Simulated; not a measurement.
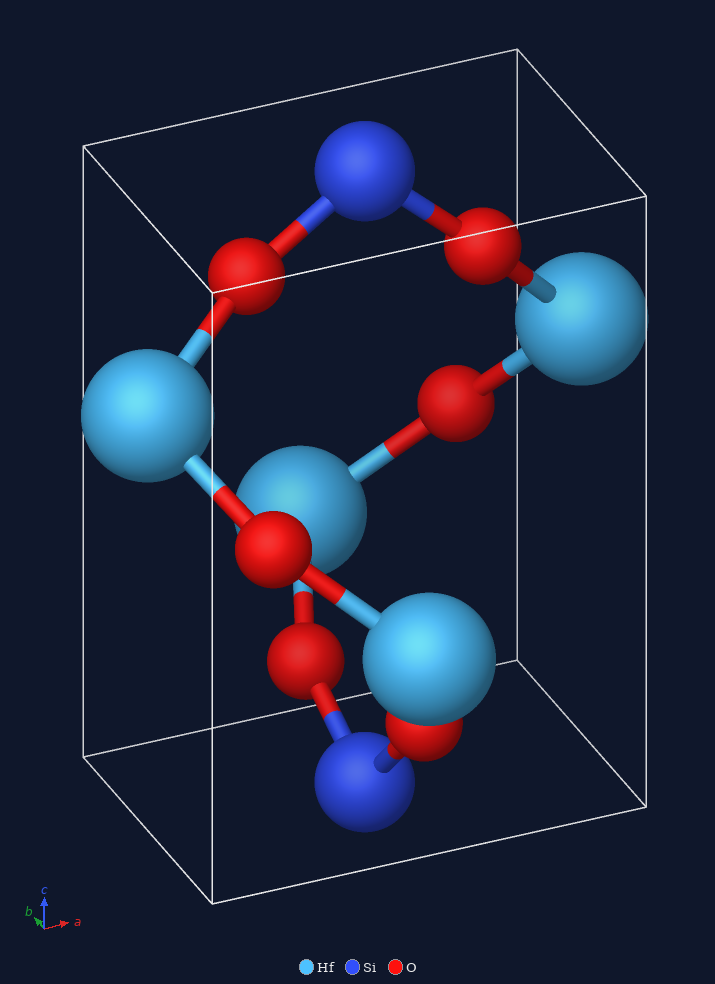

An orthographic ball-and-stick view of the structure, slightly off an axis. One simulation cell is framed, with atoms on its boundary repeated.

```xyz
9
Lattice="4.8934 -3.0014 0.0418 4.8934 3.0014 0.0418 -0.0627 0.0000 6.4137" Properties=species:S:1:pos:R:3 pbc="T T T"
Hf    7.2939   -1.5004    4.4173
Hf    2.4301   -1.5004    2.0799
Si    4.8306   -0.0002    6.4555
O     5.7776   -0.9452    5.5137
O     7.7889    0.0001    3.2754
O     5.8346    0.9449    0.9891
O     3.9464   -0.9452    0.9836
O     1.9351    0.0001    3.2219
O     3.8893    0.9449    5.5082
```

All computed values are from DFT PBE, scalar-relativistic, plane waves, PAW. Settings: wavefunction cutoff 420 eV, k-mesh 6×6×4, Gaussian smearing of 0.02 eV, no spin polarisation.

Give the Bader charge of each element.

Hf +2.59 e; Si +3.27 e; O -1.48 to -1.26 e.

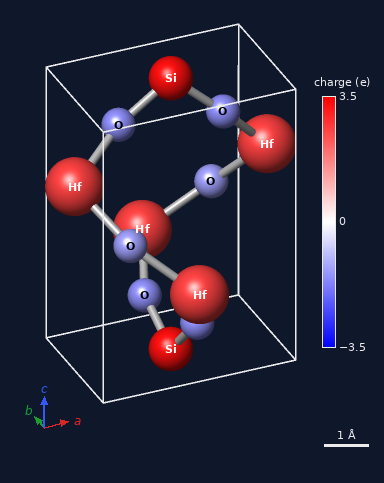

The atoms coloured by those charges.

The model was built from a structure type filled with these elements by a generator (whether the compound takes this form wasn't checked). Earlier steps of the study may have refined or changed the cell and positions. It was run through an electronic-structure code as a DFT input.

Time and hardware: the PBE single point behind this (9 atoms in its input) needed 13 min of wall time on one thread of Arm Neoverse N1, with a peak memory of 1.2 GiB. The command was `dft run input.yaml --threads 1 --pin off --max-ram 2560MiB --backend cpu --events-out ev --progress --plain --runs-dir out`. The host was shared with other jobs. The program was a development build.
